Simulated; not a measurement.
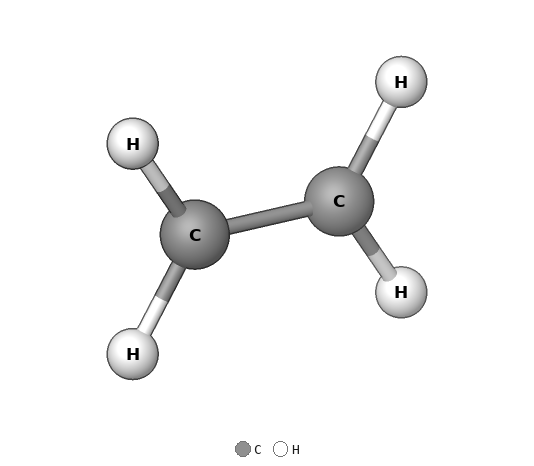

The picture shows a molecular structure as a ball-and-stick model.

The geometry was computed by an optimisation with PBE0-D4/def2-TZVP.

What does the picture show?

The molecule is C2H4. The point group is D2h. All atoms lie on one plane. Coordination: 2 C trigonal planar.

The parts below concern this one geometry. Atoms keep their numbers from picture to picture.

## Geometry

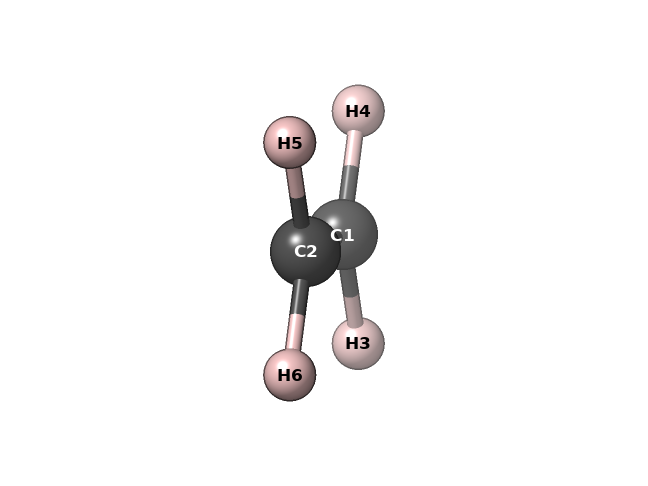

C1 lies behind C2. The molecule seen a little off the C2–C1 bond, C2 in front. Atoms fade into the background with distance from the viewer.

> What is the torsion angle H5–C2–C1–H3? The sign is positive where the front bond must turn clockwise to cover the back bond.

180°, antiperiplanar (anti).

## Electronic properties

Properties computed with RKS PBE0-D4/def2-TZVPP.

Predict the main results.

- HOMO energy (Kohn–Sham orbital): −7.91 eV
- LUMO energy (Kohn–Sham orbital): 0.13 eV
- HOMO–LUMO gap: 8.04 eV

## Thermal motion

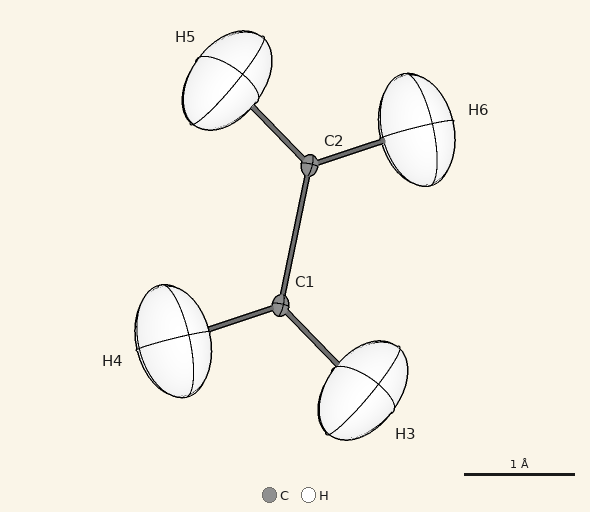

Displacement ellipsoids at the 50 % level, enlarged 3 times, from the internal vibrations of the free molecule (harmonic, no overall translation or rotation; no half-axis is drawn under 0.075 Å). Vibrations computed with RKS PBE0-D4/def2-TZVP. Temperature: 298 K.

Give the displacement parameters, one line for each set of equivalent atoms.

| atom | U_eq (Å²) | rms amplitudes (Å) |
| --- | --- | --- |
| C1, C2 | 0.00038 | 0.017, 0.019, 0.022 |
| H3, H4, H5, H6 | 0.0094 | 0.071, 0.102, 0.112 |

## Vibrations

Harmonic vibrations computed with RKS PBE0-D4/def2-TZVP at a stationary point of the same level.

> How many vibrational modes are there, and where do they lie?

12 modes: 828, 979, 984, 1067, 1239, 1381, 1466, 1704, 3146, 3162, 3223, 3250 cm⁻¹.

Wall times with 6 atoms in the input: PBE0-D4/def2-TZVPP, 0.65 s; PBE0-D4/def2-TZVP relaxation, 2.2 s; PBE0-D4/def2-TZVP vibrational analysis, 13 s. They ran on 4 threads of Intel Xeon at 2.7 GHz. Launch command: `dft run in.yaml --threads 4 --pin off --events-out ev --progress --plain --max-ram 9574MiB`. This isn't a like-for-like benchmark. The hosts were shared, so the times are rough. The program was a development build.
